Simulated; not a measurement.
# Na2Cd: one candidate structure, part 3 of 4

Aim: relax Na2Cd from this start, rutile type (P4_2/mnm, No. 136), and see where it ends.

DFT PBE, scalar-relativistic, plane waves, PAW. Earlier steps stand in the parts before.

### 4 Coarse relaxation

input.yaml reads:

```yaml
crystal:
  lattice:
    - [7.8902465749, 0.0, 0.0]
    - [0.0, 7.8902465749, 0.0]
    - [0.0, 0.0, 3.6360528526]
  atoms:
    - { symbol: Na, position: [0.2716006838, 0.2716006838, 0.0] }
    - { symbol: Na, position: [0.2283993162, 0.7716006838, 0.5] }
    - { symbol: Na, position: [0.7283993162, 0.7283993162, 0.0] }
    - { symbol: Na, position: [0.7716006838, 0.2283993162, 0.5] }
    - { symbol: Cd, position: [0.0, 0.0, 0.0] }
    - { symbol: Cd, position: [0.5, 0.5, 0.5] }
basis:
  ecutwfc: 420
kpoints:
  mp_grid: { grid: [2, 2, 6] }
hamiltonian:
  xc: pbe
scf:
  occupations: { method: gaussian, width: 0.1 }
  lower_state_search: "off"
output:
  forces: true
  stress: true
  eigenvalues: true
relax:
  adjacent_minimum: "off"
  f_tol: 0.04
  max_steps: 70
  cell: { stress_tol: 0.4 }
```

Started as:

```sh
$ dft run input.yaml --threads 1 --pin off --max-ram 2560MiB --backend cpu --events-out ev --progress --plain --runs-dir out
```

The program printed:

```text
Warning: RAYON_NUM_THREADS=1 ignored (pool sized by the plan → 1); use --threads N
Engine: dft, aarch64-unknown-linux-gnu
Pseudopotentials: kind: paw
Pseudopotential: Na, paw, valence charge 9, recommended cutoff 420 eV (normal), Na.paw
Pseudopotential: Cd, paw, valence charge 20, recommended cutoff 420 eV (normal), Cd.paw
Functional definition: PBE
  parameter kappa = 0.804
  parameter beta = 0.06672455060314922
  exchange = pbe_x(kappa = kappa, mu = beta*pi^2/3)
  correlation = pbe_c(beta = beta)
Crystal: 6 atoms, lattice volume = 226.366 Å³
Basis set: ecut = 420 eV, 4421 PW (Γ), exchange–correlation on 108×108×50 points (8 copies of the dense FFT grid, shifted against one another)
Bands: 46, of which v1, the nominal top of the filled ones, is band 38 counted from 1 (37 counted from 0)
Symmetry: 16 space group operations
Space group: P42/mnm (ITA 136), of the structure as read, at distance tolerance 6.1e-5 Å
k-points: 12 of 24
Non-local potential: Na, projectors of the file, l = 0: 3, l = 1: 2, l = 2: 1
Non-local potential: Cd, projectors of the file, l = 0: 3, l = 1: 2, l = 2: 2, l = 3: 1
PAW form: soft (Blöchl's): semilocal exchange-correlation on the pseudo side does not see the compensation charge
PAW one-centre angular grid: Na, 110 points (default); XC on 64 Gauss nodes
PAW one-centre angular grid: Cd, 590 points (default); XC on 64 Gauss nodes
Initial density: superposition of atomic densities (neutral atoms: chi_scale 0, normalization atom), corrected by the library's trained network
Initial wavefunctions: pseudopotential atomic-orbital guess
Functional: x = pbe(κ = 0.804, μ = 0.2195149727645171), c = pbe(β = 0.06672455060314922)
SCF iter   1: F=—  HF=-22454.233788 eV  |F-HF|=—  |Δ(HF+E_count)|=         —  Δρ=1.00e-3  dr2=3.45e-3  ethr=1.77e-3  ⟨swp⟩=8.8  Hψ=2209  notcnv=0
preconditioner: auto → Resta (q_TF=auto, 2.275 Å⁻¹)  ε∞=2.9  [insulator: Δε(μ)=0.380 eV  Ē_g=9.398 eV  σ=0.100 eV  W_gap=0.99  n_scr=42 (ndim 8)  ℏωp=13.1 eV  f_vac=0.197  D(μ)=0.14/eV (n_scr^D=0)  ε∞_Penn≈2.9]
SCF iter   2: F=—  HF=-22454.234706 eV  |F-HF|=—  |Δ(HF+E_count)|=   9.18e-4  Δρ=5.84e-4  dr2=1.40e-3  ethr=4.54e-6  ⟨swp⟩=2.7  Hψ=934  notcnv=0
SCF iter   3: F=—  HF=-22454.234871 eV  |F-HF|=—  |Δ(HF+E_count)|=   1.65e-4  Δρ=1.18e-4  dr2=5.56e-5  ethr=1.84e-6  ⟨swp⟩=2.0  Hψ=591  notcnv=0
SCF iter   4: F=—  HF=-22454.234878 eV  |F-HF|=—  |Δ(HF+E_count)|=   7.26e-6  Δρ=4.84e-5  dr2=1.60e-5  ethr=7.31e-8  ⟨swp⟩=2.3  Hψ=824  notcnv=0
SCF iter   5: F=—  HF=-22454.234882 eV  |F-HF|=—  |Δ(HF+E_count)|=   3.91e-6  Δρ=3.87e-5  dr2=2.75e-6  ethr=2.10e-8  ⟨swp⟩=2.0  Hψ=684  notcnv=0
SCF iter   6: F=—  HF=-22454.234882 eV  |F-HF|=—  |Δ(HF+E_count)|=   7.81e-8  Δρ=7.24e-6  dr2=1.59e-7  ethr=3.62e-9  ⟨swp⟩=2.0  Hψ=948  notcnv=0
SCF iter   7: F=-22454.234882 eV  HF=-22454.234882 eV  |F-HF|=5.88e-9  |Δ(HF+E_count)|=   1.12e-8  Δρ=2.53e-6  dr2=5.40e-8  ethr=1.32e-10  ⟨swp⟩=8.8  Hψ=2174  notcnv=0
SCF 1 converged in 7 iterations: F = -22454.234882 eV  dr2 = 5.40e-8
relax step   1: F+E_penalty+E_count = -22454.23488232 eV  Δ(F+E_penalty+E_count) = +0.000e0 eV  max|allowed force component| = 1.289e-2 eV/Å  Δτ_max = 0.0000 Å  P = +0.028 GPa  Ω = 226.366 Å³  (7 SCF iters, dr2 threshold 1.00e-7 eV, accepted)
Crystal: 6 atoms, lattice volume = 226.190 Å³
Basis set: ecut = 420 eV, 4411 PW (Γ), exchange–correlation on 108×108×50 points (8 copies of the dense FFT grid, shifted against one another)
Initial density: handed on by an earlier stage of this run
Initial wavefunctions: those handed on with the density
iter 1 solved again at ethr=1.92e-6 eV; its pass at ethr=3.10e-3 eV (dr2=1.46e-3 eV) is discarded
SCF iter   1: F=—  HF=-22454.319964 eV  |F-HF|=—  |Δ(HF+E_count)|=         —  Δρ=9.67e-4  dr2=1.47e-3  ethr=1.92e-6  ⟨swp⟩=3.0  Hψ=2900  notcnv=0
preconditioner: auto → Resta (q_TF=auto, 2.275 Å⁻¹)  ε∞=3.0  [insulator: Δε(μ)=0.459 eV  Ē_g=9.356 eV  σ=0.100 eV  W_gap=1.00  n_scr=42 (ndim 8)  ℏωp=13.1 eV  f_vac=0.200  D(μ)=0.03/eV (n_scr^D=0)  ε∞_Penn≈3.0]
SCF iter   2: F=—  HF=-22454.319870 eV  |F-HF|=—  |Δ(HF+E_count)|=   9.37e-5  Δρ=5.28e-4  dr2=5.20e-4  ethr=1.92e-6  ⟨swp⟩=1.1  Hψ=554  notcnv=0
SCF iter   3: F=—  HF=-22454.319759 eV  |F-HF|=—  |Δ(HF+E_count)|=   1.11e-4  Δρ=5.43e-5  dr2=9.67e-6  ethr=6.84e-7  ⟨swp⟩=2.0  Hψ=600  notcnv=0
SCF iter   4: F=—  HF=-22454.319762 eV  |F-HF|=—  |Δ(HF+E_count)|=   2.79e-6  Δρ=3.98e-5  dr2=2.41e-6  ethr=1.27e-8  ⟨swp⟩=2.0  Hψ=974  notcnv=0
SCF iter   5: F=-22454.319761 eV  HF=-22454.319761 eV  |F-HF|=3.64e-8  |Δ(HF+E_count)|=   7.52e-7  Δρ=5.59e-6  dr2=6.92e-8  ethr=7.89e-10  ⟨swp⟩=3.5  Hψ=2135  notcnv=0
SCF 2 converged in 5 iterations: F = -22454.319761 eV  dr2 = 6.92e-8
relax step   2: F+E_penalty+E_count = -22454.31976127 eV  Δ(F+E_penalty+E_count) = -8.488e-2 eV  max|allowed force component| = 1.550e-2 eV/Å  Δτ_max = 0.0210 Å  P = -0.065 GPa  Ω = 226.190 Å³  energy of the carried Pulay correction = +6.083e-6 eV  (5 SCF iters, dr2 threshold 6.00e-7 eV, accepted)
Crystal: 6 atoms, lattice volume = 222.537 Å³
Basis set: ecut = 420 eV, 4395 PW (Γ), exchange–correlation on 108×108×50 points (8 copies of the dense FFT grid, shifted against one another)
iter 1 solved again at ethr=6.52e-6 eV; its pass at ethr=3.10e-3 eV (dr2=4.95e-3 eV) is discarded
SCF iter   1: F=—  HF=-22454.374352 eV  |F-HF|=—  |Δ(HF+E_count)|=         —  Δρ=1.89e-3  dr2=5.00e-3  ethr=6.52e-6  ⟨swp⟩=2.5  Hψ=2904  notcnv=0
preconditioner: auto → Resta (q_TF=auto, 2.281 Å⁻¹)  ε∞=3.0  [insulator: Δε(μ)=0.442 eV  Ē_g=9.290 eV  σ=0.100 eV  W_gap=1.00  n_scr=42 (ndim 8)  ℏωp=13.2 eV  f_vac=0.208  D(μ)=0.02/eV (n_scr^D=0)  ε∞_Penn≈3.0]
SCF iter   2: F=—  HF=-22454.373579 eV  |F-HF|=—  |Δ(HF+E_count)|=   7.73e-4  Δρ=9.85e-4  dr2=1.47e-3  ethr=6.52e-6  ⟨swp⟩=2.2  Hψ=668  notcnv=0
SCF iter   3: F=—  HF=-22454.373527 eV  |F-HF|=—  |Δ(HF+E_count)|=   5.20e-5  Δρ=2.87e-4  dr2=1.83e-4  ethr=1.94e-6  ⟨swp⟩=2.8  Hψ=896  notcnv=0
SCF iter   4: F=—  HF=-22454.373364 eV  |F-HF|=—  |Δ(HF+E_count)|=   1.63e-4  Δρ=6.60e-5  dr2=1.45e-5  ethr=2.40e-7  ⟨swp⟩=2.2  Hψ=962  notcnv=0
SCF iter   5: F=-22454.373367 eV  HF=-22454.373367 eV  |F-HF|=6.23e-9  |Δ(HF+E_count)|=   2.95e-6  Δρ=1.36e-5  dr2=4.07e-7  ethr=7.89e-10  ⟨swp⟩=4.8  Hψ=2563  notcnv=0
SCF 3 converged in 5 iterations: F = -22454.373367 eV  dr2 = 4.07e-7
relax step   3: F+E_penalty+E_count = -22454.37336701 eV  Δ(F+E_penalty+E_count) = -5.361e-2 eV  max|allowed force component| = 2.472e-3 eV/Å  Δτ_max = 0.0419 Å  P = +0.015 GPa  Ω = 222.537 Å³  energy of the carried Pulay correction = +3.102e-4 eV  (5 SCF iters, dr2 threshold 6.00e-7 eV, accepted)
Basis set: ecut = 420 eV, 4395 PW (Γ), exchange–correlation on 120×120×48 points (8 copies of the dense FFT grid, shifted against one another)
Initial wavefunctions: pseudopotential atomic-orbital guess (no wavefunctions were taken with the density)
iter 1 solved again at ethr=2.35e-8 eV; its pass at ethr=3.10e-3 eV (dr2=1.79e-5 eV) is discarded
SCF iter   1: F=—  HF=-22454.364627 eV  |F-HF|=—  |Δ(HF+E_count)|=         —  Δρ=2.91e-4  dr2=4.07e-5  ethr=2.35e-8  ⟨swp⟩=3.6  Hψ=3531  notcnv=0
eigensolver tolerance schedule calibrated: the retry pair's looser diagonalisation under-reported the residual by θ = 0.56 (0.11/decade); ethr = c·dr2/N_el runs at the constant in force after the calibration composes with the one it found (an armed cap, an earlier calibration), c = 8.3e-2
preconditioner: auto → Resta (q_TF=auto, 2.281 Å⁻¹)  ε∞=3.0  [insulator: Δε(μ)=0.443 eV  Ē_g=9.309 eV  σ=0.100 eV  W_gap=1.00  n_scr=42 (ndim 8)  ℏωp=13.2 eV  f_vac=0.212  D(μ)=0.02/eV (n_scr^D=0)  ε∞_Penn≈3.0]
SCF iter   2: F=—  HF=-22454.371129 eV  |F-HF|=—  |Δ(HF+E_count)|=   6.50e-3  Δρ=1.45e-4  dr2=2.18e-6  ethr=2.35e-8  ⟨swp⟩=2.5  Hψ=614  notcnv=0
SCF iter   3: F=—  HF=-22454.372498 eV  |F-HF|=—  |Δ(HF+E_count)|=   1.37e-3  Δρ=7.00e-5  dr2=1.65e-6  ethr=2.39e-9  ⟨swp⟩=2.6  Hψ=754  notcnv=0
SCF iter   4: F=—  HF=-22454.372870 eV  |F-HF|=—  |Δ(HF+E_count)|=   3.72e-4  Δρ=1.37e-5  dr2=5.62e-7  ethr=1.81e-9  ⟨swp⟩=2.0  Hψ=842  notcnv=0
SCF iter   5: F=—  HF=-22454.372875 eV  |F-HF|=—  |Δ(HF+E_count)|=   5.03e-6  Δρ=3.66e-6  dr2=1.20e-7  ethr=6.16e-10  ⟨swp⟩=2.0  Hψ=720  notcnv=0
SCF iter   6: F=-22454.372875 eV  HF=-22454.372875 eV  |F-HF|=1.84e-9  |Δ(HF+E_count)|=   2.80e-7  Δρ=8.36e-7  dr2=1.41e-9  ethr=4.21e-12  ⟨swp⟩=3.8  Hψ=2091  notcnv=0
SCF 4 converged in 6 iterations: F = -22454.372875 eV  dr2 = 1.41e-9
relax step   4: F+E_penalty+E_count = -22454.37287503 eV  Δ(F+E_penalty+E_count) = +4.920e-4 eV  max|allowed force component| = 2.497e-3 eV/Å  Δτ_max = 0.0000 Å  P = +0.014 GPa  Ω = 222.537 Å³  stress off target by 1.01e-1 GPa  SCF on the basis re-selected at this cell (its energy is not comparable with the rows above)  (6 SCF iters)
basis re-selected at this cell: Δ(F+E_penalty+E_count) = +4.920e-4 eV, ΔP = -0.001 GPa vs the last step (what re-selecting the basis moved, of the pressure what is left beyond the Pulay correction that the steps carried, after the strain that the cell walked since its last selection, with what the two solves' SCF thresholds leave and, on support functions, any second-order correction that the steps lacked; it is no measure of the basis error at this ecutwfc). The dense FFT grid was sized anew with the basis: this SCF ran on 60×60×24 points, the steps before it on 54×54×25, so part of this shift can come from that change (see relax.cell in the input reference). This SCF's stress stands 1.01e-1 GPa from its target on what of the cell is left free (relax.cell.stress_tol is 4.00e-1 GPa) and its largest allowed force component is 2.50e-3 eV/Å (relax.f_tol is 4.00e-2 eV/Å): within both
SCF converged after 6 iterations
Free energy (F): -22454.372875 eV
Harris-Foulkes:  -22454.372875 eV  (|F-HF|=1.84e-9)
Internal energy: -22454.372773 eV  (E = F + TS)
E sigma→0 (E₀):  -22454.372824 eV
Entropy (-TS):   -0.000102 eV (-0.017 meV/atom)
Fermi energy:    3.357839 eV
--- Per-component energies (eV) ---
  E_band       = -2124.051745
  E_kinetic    = 1490.882450
  E_local      = -15585.447020  (includes V_loc(G=0)·N_el)
  E_nonlocal   = 523.137456
  E_hartree    = 6662.031471
  E_xc         = -507.254457
  E_vxc        = -640.708989  (∫ρ·V_xc dr)
  E_paw        = -9216.248691  (= ΣΔE_a)
  E_vpaw       = -1235.974431  (= ΣTr[D̂ρ^β])
  E_aug_tail   = -0.000098  (compensation charges beyond the density's cutoff)
  E_ewald      = -5821.473884
  E_smearing   = -0.000102  (= −TS)
  E_closure    = -0.000000  (closes the sum)
  Σ components = -22454.372875   (vs F -22454.372875, Δ=0.00e0)
--- Forces (eV/Å), atoms counted from 1 ---
  atom   1  Na    -0.00249671    -0.00249671     0.00000000
  atom   2  Na     0.00249671    -0.00249671     0.00000000
  atom   3  Na     0.00249671     0.00249671     0.00000000
  atom   4  Na    -0.00249671     0.00249671     0.00000000
  atom   5  Cd     0.00000000     0.00000000     0.00000000
  atom   6  Cd     0.00000000     0.00000000     0.00000000
  max |Σ_I F_I| component: 6.31e-29 eV/Å
--- Stress (GPa, compression-positive) ---
       -0.029492      -0.000000       0.000000
       -0.000000      -0.029492       0.000000
        0.000000       0.000000       0.100647
  P = ⅓ Tr σ = 0.0139 GPa (0.139 kbar)
--- Band table (eV; the first three rows and the last of 12) ---
  k-point 0: bands = ["-99.3062", "-99.3062", "-60.3757", "-60.3757", "-60.3742", "-60.3742", "-60.3003", "-60.3003", "-49.4899", "-49.4898", "-49.4898", "-49.4898", "-21.4209", "-21.4184", "-21.4184", "-21.4156", "-21.3998", "-21.3994", "-21.3994", "-21.3993", "-21.3988", "-21.3951", "-21.3951", "-21.3930", "-5.3723", "-5.3707", "-5.2627", "-5.2406", "-5.2075", "-5.2033", "-5.0149", "-5.0149", "-4.9856", "-4.9856", "-1.5212", "-0.7906", "2.0094", "2.0094", "3.6544", "3.6544", "3.6747", "4.0976", "5.3602", "8.6978", "8.6978", "9.0981"]
  k-point 1: bands = ["-99.3061", "-99.3061", "-60.3756", "-60.3756", "-60.3741", "-60.3741", "-60.3020", "-60.3020", "-49.4892", "-49.4891", "-49.4891", "-49.4891", "-21.4191", "-21.4169", "-21.4169", "-21.4145", "-21.4134", "-21.4130", "-21.4130", "-21.4127", "-21.3972", "-21.3936", "-21.3936", "-21.3918", "-5.2622", "-5.2505", "-5.2356", "-5.2281", "-5.1979", "-5.1944", "-5.0809", "-5.0809", "-5.0489", "-5.0489", "-1.1411", "-0.4320", "2.4229", "2.4229", "4.0222", "4.0436", "4.0436", "4.4518", "5.6971", "8.5887", "9.0193", "9.0193"]
  k-point 2: bands = ["-99.3060", "-99.3060", "-60.3754", "-60.3754", "-60.3739", "-60.3739", "-60.3054", "-60.3054", "-49.4878", "-49.4878", "-49.4878", "-49.4877", "-21.4406", "-21.4403", "-21.4403", "-21.4402", "-21.4152", "-21.4139", "-21.4139", "-21.4126", "-21.3927", "-21.3908", "-21.3908", "-21.3897", "-5.2304", "-5.2198", "-5.2069", "-5.2069", "-5.1785", "-5.1766", "-5.1699", "-5.1699", "-4.9996", "-4.9981", "0.0331", "0.6923", "3.5860", "3.5860", "4.9961", "5.0692", "5.0935", "5.0935", "5.4556", "5.8471", "6.8986", "8.3636"]
  k-point 11: bands = ["-99.3059", "-99.3059", "-60.3753", "-60.3753", "-60.3737", "-60.3737", "-60.3071", "-60.3071", "-49.4871", "-49.4871", "-49.4871", "-49.4871", "-21.4541", "-21.4541", "-21.4539", "-21.4539", "-21.4124", "-21.4124", "-21.4124", "-21.4124", "-21.3895", "-21.3895", "-21.3893", "-21.3893", "-5.2673", "-5.2673", "-5.2280", "-5.2280", "-5.2156", "-5.2156", "-5.1681", "-5.1681", "-4.8797", "-4.8797", "1.9195", "1.9195", "3.0776", "3.0776", "4.5560", "4.5560", "5.0171", "5.0171", "7.5721", "7.5721", "7.8951", "7.8951"]
--- Relaxed structure (3 steps of the walk, 3 accepted, 1 SCFs on fresh bases) ---
  F+E_penalty+E_count = -22454.37287503 eV   max|allowed force component| = 2.497e-3 eV/Å   (the final SCF, on the basis selected at the relaxed cell)
  cell:  # Å, volume = 222.5373 Å³
    - [8.146340354801877, 2.992093731960974e-33, 0.0]
    - [2.992093731960974e-33, 8.146340354801877, 0.0]
    - [0.0, 0.0, 3.3533415377360782]
  atoms:
    - { symbol: Na, position: [0.2659589745381584, 0.2659589745381584, 0.0] }
    - { symbol: Na, position: [0.23404102546184158, 0.7659589745381585, 0.49999999999999994] }
    - { symbol: Na, position: [0.7340410254618415, 0.7340410254618415, 0.0] }
    - { symbol: Na, position: [0.7659589745381585, 0.23404102546184158, 0.49999999999999994] }
    - { symbol: Cd, position: [-3.6642781259739306e-20, -2.198566875584357e-19, 0.0] }
    - { symbol: Cd, position: [0.5, 0.5, 0.49999999999999994] }
```

Wall time 22 s (1 thread of Arm Neoverse V2, shared host); peak memory 0.46 GiB.

The steps of the relaxation:

| step | energy from step 1 (eV/cell) | largest force component (eV/Å) | pressure (GPa) | volume (Å³) |
| --- | --- | --- | --- | --- |
| 1 | 0.0000 | 0.0129 | 0.03 | 226.37 |
| 2 | -0.0849 | 0.0155 | -0.06 | 226.19 |
| 3 | -0.1385 | 0.0025 | 0.02 | 222.54 |
| 4 | -0.1380 | 0.0025 | 0.01 | 222.54 |

Step 1 is the start. Step 4 repeats the geometry before it on a plane-wave basis chosen anew for that cell, so its energy need not be comparable with the rows above.

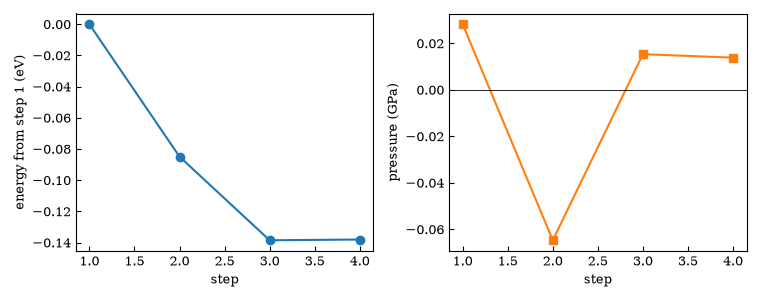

Energy and pressure along the relaxation.

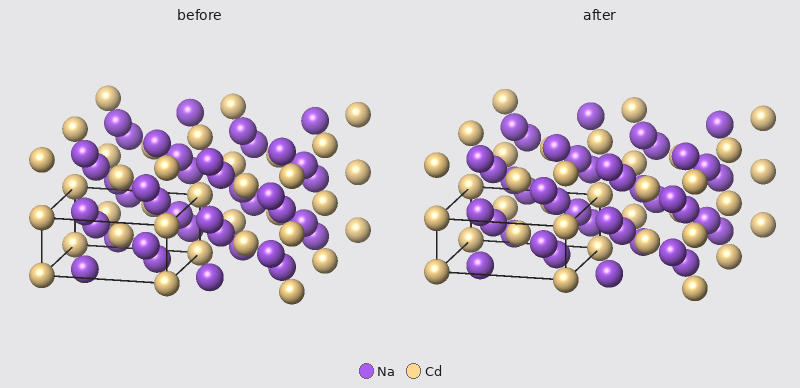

The structure before (left) and after (right) the relaxation, drawn at the same scale.

|  | before | after | change |
| --- | --- | --- | --- |
| a (Å) | 7.890 | 8.146 | +3.2 % |
| b (Å) | 7.890 | 8.146 | +3.2 % |
| c (Å) | 3.636 | 3.353 | -7.8 % |
| volume (Å³/atom) | 37.73 | 37.09 | -1.7 % |
| shortest distance (Å) | 3.031 | 3.064 | +1.1 % |
| space group (0.01 Å) | P4_2/mnm | P4_2/mnm | same |

The run keeps the 16 symmetry operations of the start, so it could not have lowered the symmetry.

(Continued in part 4 of 4.)
